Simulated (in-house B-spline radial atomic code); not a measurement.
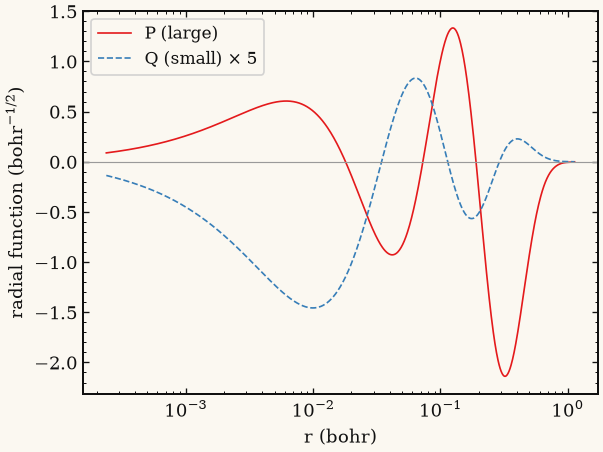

System: the polonium ion Po⁵⁵⁺, configuration [He] 2s2 2p5 3s2 3p6 3d10 4s2 (2p1/2: 1, 2p3/2: 4). Method: Dirac-Hartree-Fock, average of configuration, Fermi nucleus, basis-set limit; computed with an in-house B-spline radial code.

The plot shows the large and small radial components of one occupied spinor.

Which spinor (n, l, j) is it?

Answer. It is 4s1/2. The spinor has κ = −1: the large component has l = 0 and 3 radial nodes (r = 0.0180, 0.0728 and 0.190 bohr), the small one has l = 1. The small component carries 0.39 % of the norm; ⟨r⟩ = 0.323 bohr and the eigenvalue is −3558 eV. The nodes of P give n − l − 1 and its extent picks the shell; Q has as many nodes as P for κ < 0 and one more for κ > 0.

Run time: the calculation behind this took 0.35 s of wall time on one thread (processor not recorded).
